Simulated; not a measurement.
# Cd3HgSe4: further runs on a relaxed guess

Aim: for this structure of Cd3HgSe4, compute bands, density of states and charges, tighten the relaxation, test it by its phonons and get its elastic tensor.

Program: an electronic-structure code. Level of theory: DFT PBE, scalar-relativistic, plane waves, PAW. These are calculated values, not measurements.

### Step 1. The system as given

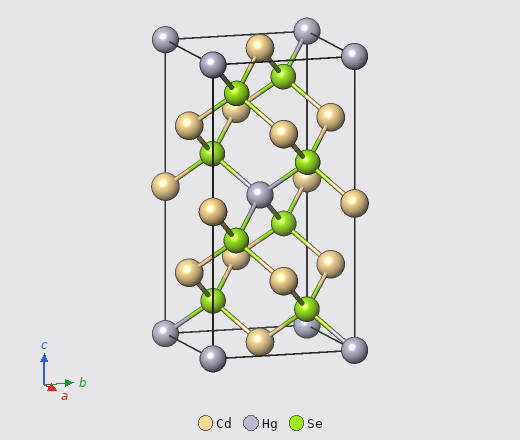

Start, viewed slightly off an axis; cadmium orange, mercury light grey, selenium green. Atoms on the faces are drawn again on the opposite ones. The cell drawn here is the conventional one.

Structure file:

```cif
data_structure
_symmetry_space_group_name_H-M 'P 1'
_symmetry_Int_Tables_number 1
_cell_length_a 7.6087
_cell_length_b 7.6087
_cell_length_c 7.6087
_cell_angle_alpha 131.817
_cell_angle_beta 131.817
_cell_angle_gamma 70.519
_cell_volume 239.72
loop_
_atom_site_label
_atom_site_type_symbol
_atom_site_fract_x
_atom_site_fract_y
_atom_site_fract_z
_atom_site_occupancy
Cd1 Cd 0.50000 0.50000 0.00000 1
Cd2 Cd 0.25000 0.75000 0.50000 1
Cd3 Cd 0.75000 0.25000 0.50000 1
Hg1 Hg 0.00000 0.00000 0.00000 1
Se1 Se 0.87403 0.87403 0.49628 1
Se2 Se 0.37776 0.37776 0.50372 1
Se3 Se 0.12597 0.62224 0.00000 1
Se4 Se 0.62224 0.12597 0.00000 1
```

The cell was relaxed beforehand at this level, from a generated guess; it is a trial structure. At a tolerance of 0.02 Å it has space group I-42m (No. 121); it has 29.97 Å³/atom, an uncorrected energy of -0.53 eV/atom over the elements.

### Step 2. Electronic structure at the relaxed geometry

input.yaml reads:

```yaml
crystal:
  lattice:
    - [-3.1058281, 3.1058281, 6.2128351]
    - [3.1058281, -3.1058281, 6.2128351]
    - [3.1058281, 3.1058281, -6.2128351]
  atoms:
    - { symbol: Cd, position: [0.5, 0.5, 0.0] }
    - { symbol: Cd, position: [0.25, 0.75, 0.5] }
    - { symbol: Cd, position: [0.75, 0.25, 0.5] }
    - { symbol: Hg, position: [0.0, 0.0, 0.0] }
    - { symbol: Se, position: [0.874033, 0.874033, 0.496275] }
    - { symbol: Se, position: [0.377758, 0.377758, 0.503725] }
    - { symbol: Se, position: [0.125967, 0.622242, 0.0] }
    - { symbol: Se, position: [0.622242, 0.125967, 0.0] }
basis:
  ecutwfc: 420
kpoints:
  mp_grid: { grid: [8, 8, 8] }
  band_path:
    path:
      - [[0.0, 0.0, 0.0], [0.0, 0.0, 0.5], [0.25, 0.25, 0.25], [0.0, 0.5, 0.0], [0.0, 0.0, 0.0], [0.5, 0.5, -0.5], [0.31247628, 0.68752372, -0.31247628]]
      - [[-0.31247628, 0.31247628, 0.31247628], [0.0, 0.0, 0.0]]
      - [[0.0, 0.0, 0.5], [-0.12495257, 0.12495257, 0.5]]
      - [[0.5, 0.5, -0.12495257], [0.5, 0.5, -0.5]]
    npoints: 14
hamiltonian:
  xc: pbe
scf:
  occupations: { method: gaussian, width: 0.01 }
  n_extra_bands: 20
output:
  forces: true
  stress: true
  eigenvalues: true
  populations: true
  dos: { projected: true, de: 0.02, nscf_kmesh: { grid: [10, 10, 10] } }
  bader: true
  write_density: true
  write_potential: true
  elf: true
  volumetric_format: npy
```

Launch:

```console
> dft run input.yaml --threads 4 --pin off --max-ram 8192MiB --backend cpu --events-out ev --progress --plain --runs-dir out
```

Output:

```text
Warning: RAYON_NUM_THREADS=4 ignored (pool sized by the plan → 4); use --threads N
scf.n_extra_bands = 20 over 72 filled bands (N_el = 144.0): the run solves 92 bands
Engine: dft, aarch64-unknown-linux-gnu
Pseudopotentials: kind: paw
Pseudopotential: Cd, paw, valence charge 20, recommended cutoff 420 eV (normal), Cd.paw
Pseudopotential: Hg, paw, valence charge 20, recommended cutoff 420 eV (normal), Hg.paw
Pseudopotential: Se, paw, valence charge 16, recommended cutoff 420 eV (normal), Se.paw
Functional definition: PBE
  parameter kappa = 0.804
  parameter beta = 0.06672455060314922
  exchange = pbe_x(kappa = kappa, mu = beta*pi^2/3)
  correlation = pbe_c(beta = beta)
Crystal: 8 atoms, lattice volume = 239.720 Å³
Basis set: ecut = 420 eV, 4725 PW (Γ), exchange–correlation on 108×108×108 points (8 copies of the dense FFT grid, shifted against one another)
Bands: 92, of which v1, the nominal top of the filled ones, is band 72 counted from 1 (71 counted from 0)
Symmetry: 8 space group operations
Space group: I-42m (ITA 121), of the structure as read, at distance tolerance 6.2e-5 Å
k-points: 59 of 512 (time reversal used)
Non-local potential: Cd, projectors of the file, l = 0: 3, l = 1: 2, l = 2: 2, l = 3: 1
Non-local potential: Hg, projectors of the file, l = 0: 3, l = 1: 2, l = 2: 2, l = 3: 1
Non-local potential: Se, projectors of the file, l = 0: 2, l = 1: 2, l = 2: 3, l = 3: 1
PAW form: soft (Blöchl's): semilocal exchange-correlation on the pseudo side does not see the compensation charge
PAW one-centre angular grid: Cd, 590 points (default); XC on 64 Gauss nodes
PAW one-centre angular grid: Hg, 590 points (default); XC on 64 Gauss nodes
PAW one-centre angular grid: Se, 590 points (default); XC on 64 Gauss nodes
Initial density: superposition of atomic densities (neutral atoms: chi_scale 0, normalization atom), corrected by the library's trained network
Initial wavefunctions: pseudopotential atomic-orbital guess
Functional: x = pbe(κ = 0.804, μ = 0.2195149727645171), c = pbe(β = 0.06672455060314922)
SCF iter   1: F=—  HF=-60457.323874 eV  |F-HF|=—  |Δ(HF+E_count)|=         —  Δρ=1.09e-3  dr2=5.75e-3  ethr=1.77e-3  ⟨swp⟩=5.9  Hψ=19571  notcnv=0  defer=162
preconditioner: auto → Resta (q_TF=auto, 2.506 Å⁻¹)  ε∞=3.7  [insulator: Δε(μ)=0.092 eV  Ē_g=12.407 eV  σ=0.010 eV  W_gap=1.00  n_scr=68 (ndim 8)  ℏωp=20.4 eV  f_vac=0.220  D(μ)=0.00/eV (n_scr^D=0)  ε∞_Penn≈3.7]
SCF iter   2: F=—  HF=-60457.325280 eV  |F-HF|=—  |Δ(HF+E_count)|=   1.41e-3  Δρ=5.45e-4  dr2=1.33e-3  ethr=3.99e-6  ⟨swp⟩=2.0  Hψ=8726  notcnv=0  defer=832
SCF iter   3: F=—  HF=-60457.325483 eV  |F-HF|=—  |Δ(HF+E_count)|=   2.03e-4  Δρ=1.92e-4  dr2=1.11e-4  ethr=9.22e-7  ⟨swp⟩=2.0  Hψ=7103  notcnv=0  defer=832
SCF iter   4: F=—  HF=-60457.325582 eV  |F-HF|=—  |Δ(HF+E_count)|=   9.86e-5  Δρ=9.79e-5  dr2=3.23e-5  ethr=7.73e-8  ⟨swp⟩=2.1  Hψ=7620  notcnv=0  defer=832
SCF iter   5: F=—  HF=-60457.325746 eV  |F-HF|=—  |Δ(HF+E_count)|=   1.64e-4  Δρ=3.36e-5  dr2=2.71e-6  ethr=2.24e-8  ⟨swp⟩=2.0  Hψ=6879  notcnv=0  defer=832
SCF iter   6: F=—  HF=-60457.325748 eV  |F-HF|=—  |Δ(HF+E_count)|=   1.77e-6  Δρ=1.04e-5  dr2=1.81e-7  ethr=1.88e-9  ⟨swp⟩=2.0  Hψ=6720  notcnv=0  defer=832
SCF iter   7: F=-60457.325748 eV  HF=-60457.325748 eV  |F-HF|=4.55e-9  |Δ(HF+E_count)|=   4.32e-7  Δρ=3.22e-6  dr2=2.24e-8  ethr=6.94e-11  ⟨swp⟩=14.8  Hψ=39623  notcnv=0
SCF 1 converged in 7 iterations: F = -60457.325748 eV  dr2 = 2.24e-8
NSCF: frozen V_eff on 130 k-points
NSCF: frozen V_eff on 102 k-points
SCF converged after 7 iterations
Free energy (F): -60457.325748 eV
Harris-Foulkes:  -60457.325748 eV  (|F-HF|=4.55e-9)
Internal energy: -60457.325748 eV  (E = F + TS)
E sigma→0 (E₀):  -60457.325748 eV
Fermi energy:    6.957392 eV
--- Per-component energies (eV) ---
  E_band       = -3648.372904
  E_kinetic    = 2588.481506
  E_local      = -25493.622141  (includes V_loc(G=0)·N_el)
  E_nonlocal   = -2208.614150
  E_hartree    = 11984.528318
  E_xc         = -1164.979072
  E_vxc        = -1316.468662  (∫ρ·V_xc dr)
  E_paw        = -29840.593646  (= ΣΔE_a)
  E_vpaw       = -1187.218112  (= ΣTr[D̂ρ^β])
  E_aug_tail   = -0.001530  (compensation charges beyond the density's cutoff)
  E_ewald      = -16322.525033
  E_smearing   = -0.000000  (= −TS)
  E_closure    = 0.000000  (closes the sum)
  Σ components = -60457.325748   (vs F -60457.325748, Δ=0.00e0)
--- Forces (eV/Å), atoms counted from 1 ---
  atom   1  Cd     0.00000000    -0.00000000    -0.00000000
  atom   2  Cd     0.00000000     0.00000000    -0.00000000
  atom   3  Cd     0.00000000     0.00000000    -0.00000000
  atom   4  Hg     0.00000000     0.00000000     0.00000000
  atom   5  Se     0.00024474     0.00024474    -0.00078510
  atom   6  Se    -0.00024474    -0.00024474    -0.00078510
  atom   7  Se     0.00024474    -0.00024474     0.00078510
  atom   8  Se    -0.00024474     0.00024474     0.00078510
  max |Σ_I F_I| component: 3.02e-17 eV/Å
--- Stress (GPa, compression-positive) ---
       -0.000304       0.000000       0.000000
        0.000000      -0.000304       0.000000
        0.000000       0.000000      -0.000301
  P = ⅓ Tr σ = -0.0003 GPa (-0.003 kbar)
--- Band table (eV; the first three rows and the last of 59) ---
  k-point 0: bands = ["-106.9613", "-94.7271", "-94.7271", "-94.7260", "-55.7955", "-55.7955", "-55.7953", "-55.7953", "-55.7952", "-55.7952", "-55.7945", "-55.7945", "-55.7938", "-55.4312", "-55.4311", "-55.4311", "-39.8375", "-39.8374", "-39.8374", "-39.8374", "-39.8299", "-39.8299", "-39.8298", "-39.8298", "-39.8295", "-39.8295", "-39.8294", "-39.8294", "-39.8118", "-39.8118", "-39.8118", "-39.8117", "-39.8117", "-39.8117", "-39.8117", "-39.8117", "-5.5448", "-5.0924", "-5.0924", "-5.0920", "-0.9053", "-0.9053", "-0.9009", "-0.7634", "-0.7634", "-0.7634", "-0.7498", "-0.7267", "-0.6498", "-0.6355", "-0.6291", "-0.6066", "-0.4610", "-0.4242", "-0.4242", "0.9799", "1.0046", "1.0255", "1.0255", "1.0308", "2.4883", "3.0551", "3.0857", "4.8231", "4.8359", "4.8359", "4.8896", "5.1637", "5.1637", "6.9000", "6.9035", "6.9035", "7.0106", "10.1408", "10.1975", "11.2640", "11.5816", "12.1144", "12.1144", "12.7472", "12.7472", "12.7507", "13.1792", "13.1792", "14.4364", "14.5288", "15.5601", "16.1697", "16.6710", "16.6710", "16.9119", "16.9612"]
  k-point 1: bands = ["-106.9613", "-94.7271", "-94.7271", "-94.7260", "-55.7955", "-55.7955", "-55.7953", "-55.7953", "-55.7952", "-55.7952", "-55.7945", "-55.7945", "-55.7938", "-55.4312", "-55.4311", "-55.4311", "-39.8375", "-39.8374", "-39.8374", "-39.8374", "-39.8299", "-39.8299", "-39.8298", "-39.8298", "-39.8295", "-39.8295", "-39.8294", "-39.8294", "-39.8118", "-39.8118", "-39.8118", "-39.8117", "-39.8117", "-39.8117", "-39.8117", "-39.8117", "-5.5115", "-5.1098", "-5.1073", "-5.0927", "-0.9005", "-0.8947", "-0.8888", "-0.7812", "-0.7768", "-0.7725", "-0.7349", "-0.7172", "-0.6496", "-0.6349", "-0.6301", "-0.6135", "-0.4522", "-0.4456", "-0.4323", "0.9837", "0.9935", "1.0089", "1.0168", "1.0448", "2.5111", "3.0560", "3.0763", "4.6679", "4.6932", "4.9159", "5.2150", "5.2863", "5.3274", "5.9073", "6.7313", "6.8630", "7.9401", "10.1984", "10.5746", "11.1175", "11.2646", "12.1833", "12.1912", "12.4965", "12.8383", "12.9687", "13.1403", "13.1912", "15.0139", "15.0481", "15.3181", "16.1145", "16.1299", "16.1362", "16.1903", "16.7679"]
  k-point 2: bands = ["-106.9613", "-94.7271", "-94.7271", "-94.7260", "-55.7955", "-55.7955", "-55.7953", "-55.7952", "-55.7952", "-55.7952", "-55.7945", "-55.7945", "-55.7938", "-55.4312", "-55.4311", "-55.4311", "-39.8375", "-39.8374", "-39.8374", "-39.8374", "-39.8299", "-39.8299", "-39.8298", "-39.8298", "-39.8295", "-39.8295", "-39.8295", "-39.8294", "-39.8118", "-39.8118", "-39.8118", "-39.8117", "-39.8117", "-39.8117", "-39.8117", "-39.8117", "-5.4233", "-5.1513", "-5.1432", "-5.1016", "-0.8880", "-0.8795", "-0.8377", "-0.8181", "-0.8004", "-0.7999", "-0.7031", "-0.6940", "-0.6461", "-0.6420", "-0.6343", "-0.6214", "-0.4912", "-0.4545", "-0.4350", "0.9307", "0.9954", "1.0052", "1.0365", "1.0560", "2.4937", "2.9592", "3.0242", "4.5643", "4.8141", "5.0300", "5.1213", "5.4631", "5.7572", "5.7631", "6.2628", "6.7338", "8.7669", "10.0053", "10.5230", "10.5880", "11.7676", "12.2637", "12.3488", "12.3816", "13.0848", "13.3089", "13.4485", "13.5103", "14.6424", "14.7582", "14.9368", "15.2479", "15.2974", "16.2761", "16.2890", "16.4457"]
  k-point 58: bands = ["-106.9613", "-94.7271", "-94.7271", "-94.7260", "-55.7955", "-55.7955", "-55.7953", "-55.7953", "-55.7952", "-55.7952", "-55.7945", "-55.7945", "-55.7938", "-55.4312", "-55.4311", "-55.4311", "-39.8375", "-39.8374", "-39.8374", "-39.8374", "-39.8299", "-39.8299", "-39.8298", "-39.8298", "-39.8295", "-39.8294", "-39.8294", "-39.8294", "-39.8118", "-39.8117", "-39.8117", "-39.8117", "-39.8117", "-39.8117", "-39.8117", "-39.8117", "-5.3321", "-5.3072", "-5.0918", "-5.0918", "-0.8507", "-0.8507", "-0.8045", "-0.7813", "-0.7813", "-0.7785", "-0.7488", "-0.7370", "-0.7193", "-0.6559", "-0.6162", "-0.6123", "-0.5913", "-0.4755", "-0.4755", "0.8213", "0.9638", "0.9638", "1.0012", "1.0338", "2.5845", "3.0593", "4.1508", "4.4960", "5.1246", "5.1538", "5.1538", "5.2196", "5.8622", "5.8622", "6.0241", "6.0241", "9.3665", "9.9153", "10.1385", "10.1385", "10.3186", "10.6311", "11.0050", "11.1073", "14.3193", "14.3193", "14.3358", "14.3358", "14.7259", "14.8067", "15.5261", "15.6318", "16.6658", "16.6710", "16.6710", "16.6839"]
--- Löwdin populations: 8 sites ---
  site symbol       q [e]
     0     Cd     18.7902
     1     Cd     18.7898
     2     Cd     18.7898
     3     Hg     18.9680
     4     Se     16.9746
     5     Se     16.9746
     6     Se     16.9746
     7     Se     16.9746
  spilling = 0.005302 (of n_electrons = 144.000000)
--- Bader charges: 8 sites ---
  site symbol  charge [e]  shift [e]
     0     Cd      0.7198     0.0021
     1     Cd      0.7206     0.0021
     2     Cd      0.7206     0.0021
     3     Hg      0.3792     0.0004
     4     Se     -0.6351     0.0016
     5     Se     -0.6351     0.0016
     6     Se     -0.6351     0.0016
     7     Se     -0.6351     0.0016
  estimated error of the sums over rays = 2.8e-4 e
```

It took 3.5 min on 4 threads of Arm Neoverse V1, shared host; peak memory 2.2 GiB.

Site by site:

| atom | Löwdin electrons | Bader charge (e) | Bader volume (Å³) |
| --- | --- | --- | --- |
| Cd1 | 18.79 | +0.72 | 24.1 |
| Cd2 | 18.79 | +0.72 | 24.1 |
| Cd3 | 18.79 | +0.72 | 24.1 |
| Hg4 | 18.97 | +0.38 | 29.0 |
| Se5 | 16.97 | -0.64 | 34.6 |
| Se6 | 16.97 | -0.64 | 34.6 |
| Se7 | 16.97 | -0.64 | 34.6 |
| Se8 | 16.97 | -0.64 | 34.6 |

The Löwdin counts miss 0.76 of the 144 electrons, which the atomic orbitals do not span, so they are no charges.

From bands.tsv, the levels nearest the gap at the path's corners, in eV from the valence-band top:

```tsv
point	band 69	band 70	band 71	band 72	band 73	band 74	band 75	band 76
Γ	-1.74	0.00	0.00	0.00	0.11	3.24	3.29	4.36
X	-0.75	-0.68	-0.64	-0.62	1.66	2.24	3.23	3.47
P	-0.82	-0.75	-0.65	-0.65	2.02	2.84	2.84	2.88
N	-1.29	-1.26	-0.79	-0.66	2.63	3.15	3.89	4.12
Γ	-1.74	0.00	0.00	0.00	0.11	3.24	3.29	4.36
M	-1.04	-1.04	-0.88	-0.88	2.46	3.01	3.23	3.23
S	-1.28	-1.26	-0.67	-0.60	2.64	3.31	3.38	3.77
S0	-1.28	-1.26	-0.67	-0.60	2.64	3.31	3.38	3.77
Γ	-1.74	0.00	0.00	0.00	0.11	3.24	3.29	4.36
X	-0.75	-0.68	-0.64	-0.62	1.66	2.24	3.23	3.47
R	-0.81	-0.81	-0.76	-0.67	1.88	2.42	3.46	3.77
G	-0.81	-0.81	-0.76	-0.67	1.88	2.42	3.46	3.77
M	-1.04	-1.04	-0.88	-0.88	2.46	3.01	3.23	3.23
```

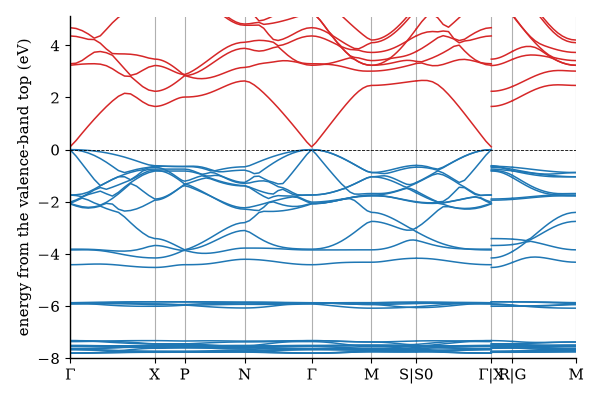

Bands along the path; filled bands blue, empty bands red. Deeper bands lie below the window drawn.

States per cell in windows of 1 eV, from dos.tsv and pdos.tsv (zero at the valence-band top):

```
from  to  total  Cd 5s  Cd 4d  Hg 5d  Se 4p
  -7  -6   1.87   0.04   0.02   1.64   0.15
  -6  -5   8.13   0.04   0.15   7.49   0.35
  -5  -4   2.10   0.15   0.04   0.01   1.12
  -4  -3   4.44   1.32   0.09   0.12   2.66
  -3  -2   3.25   0.26   0.09   0.08   2.56
  -2  -1   9.08   0.14   0.25   0.19   8.04
  -1   0   5.12   0.03   0.16   0.17   4.58
   0   1   0.04   0.01   0.00   0.00   0.02
   1   2   0.68   0.17   0.00   0.00   0.25
   2   3   2.05   0.54   0.01   0.00   0.71
   3   4   5.03   1.76   0.01   0.01   1.31
   4   5   3.12   0.55   0.00   0.00   0.48
   5   6   4.82   0.16   0.00   0.00   0.26
```

Below -7 eV lie 110 or so more states.

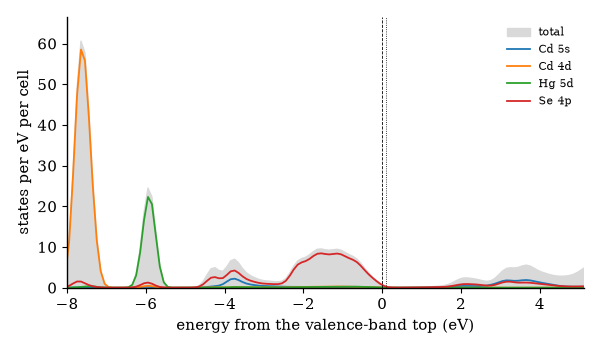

Total and projected density of states, smoothed over about 0.40 eV. The dotted line marks the lowest empty level found on the path.

The maps below are laid out on this run's own conventional cell (a, b, c = 6.212, 6.212, 12.426 Å).

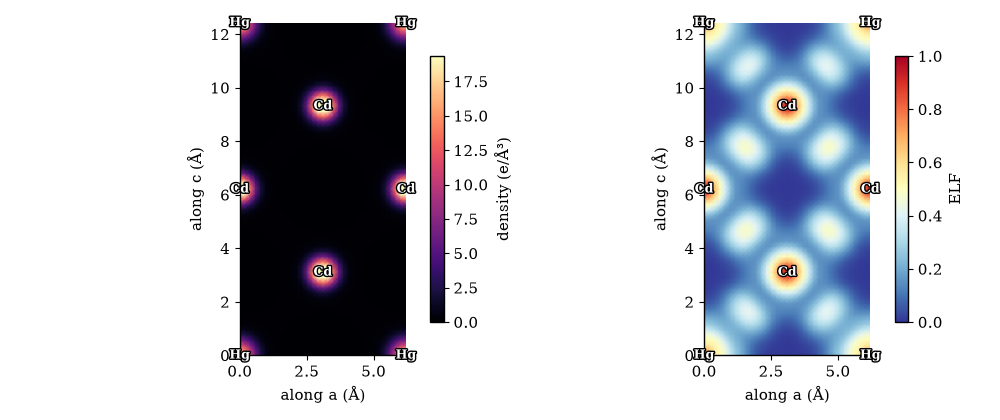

Density (left) and ELF (right) in a lattice plane of the grid's cell (edges 6.21 and 12.43 Å, at 0.000 of the third edge), which holds Cd and Hg. Only atoms in the plane are labelled; the density scale stops at 19.35 e/Å³. Both are smooth fields of the valence electrons: close to the nuclei they are not physical.

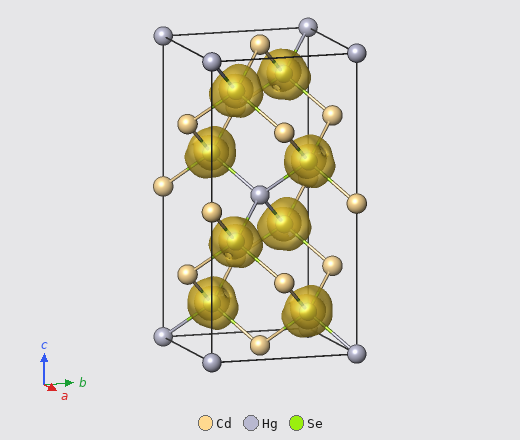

Surface of ELF = 0.76, drawn in one cell.

Maxima of ELF outside the ion cores: 0.82 in the shell around Se, 0.9 Å from Se.

### Step 3. Changed: xc_grid 3, accuracy medium, ecutwfc left out

input.yaml reads:

```yaml
crystal:
  lattice:
    - [-3.1058281, 3.1058281, 6.2128351]
    - [3.1058281, -3.1058281, 6.2128351]
    - [3.1058281, 3.1058281, -6.2128351]
  atoms:
    - { symbol: Cd, position: [0.5, 0.5, 0.0] }
    - { symbol: Cd, position: [0.25, 0.75, 0.5] }
    - { symbol: Cd, position: [0.75, 0.25, 0.5] }
    - { symbol: Hg, position: [0.0, 0.0, 0.0] }
    - { symbol: Se, position: [0.874033, 0.874033, 0.496275] }
    - { symbol: Se, position: [0.377758, 0.377758, 0.503725] }
    - { symbol: Se, position: [0.125967, 0.622242, 0.0] }
    - { symbol: Se, position: [0.622242, 0.125967, 0.0] }
basis:
  xc_grid: 3
kpoints:
  mp_grid: { grid: [8, 8, 8] }
hamiltonian:
  xc: pbe
scf:
  occupations: { method: gaussian, width: 0.01 }
output:
  forces: true
  eigenvalues: true
  stress: true
accuracy: medium
```

Launch:

```console
> dft run input.yaml --threads 4 --pin off --max-ram 8192MiB --backend cpu --events-out ev --progress --plain --runs-dir out
```

Output (excerpt; [...] marks lines left out):

```text
Warning: RAYON_NUM_THREADS=4 ignored (pool sized by the plan → 4); use --threads N
[...]
Pseudopotentials: kind: paw
Pseudopotential: Cd, paw, valence charge 20, recommended cutoff 420 eV (normal), Cd.paw
Pseudopotential: Hg, paw, valence charge 20, recommended cutoff 420 eV (normal), Hg.paw
Pseudopotential: Se, paw, valence charge 16, recommended cutoff 420 eV (normal), Se.paw
Functional definition: PBE
[...]
Crystal: 8 atoms, lattice volume = 239.720 Å³
[...]
  atom   5  Se     0.00024072     0.00024072    -0.00077971
  atom   6  Se    -0.00024072    -0.00024072    -0.00077971
  atom   7  Se     0.00024072    -0.00024072     0.00077971
  atom   8  Se    -0.00024072     0.00024072     0.00077971
[...]
--- Stress (GPa, compression-positive) ---
       -0.000334       0.000000       0.000000
        0.000000      -0.000334       0.000000
        0.000000       0.000000      -0.000331
  P = ⅓ Tr σ = -0.0003 GPa (-0.003 kbar)
--- Band table (eV; the first three rows and the last of 59) ---
[...]
```

It took 34 s on 4 threads of Arm Neoverse V1, shared host; peak memory 1.4 GiB.

| run | ending | energy change | pressure (GPa) | gap (eV) | force (eV/Å) | cycles | time |
| --- | --- | --- | --- | --- | --- | --- | --- |
| step 2 | converged | 0 | 0.0 | 0.11 | 0.00 | 7 | 3.5 min |
| variant | converged | 0.0 meV/atom | 0.0 | 0.11 | 0.00 | 7 | 34 s |

Changing the numerical grids and accuracy level hardly moves the energy: 0.0 meV/atom.

(Part 1 of 3 ends here.)
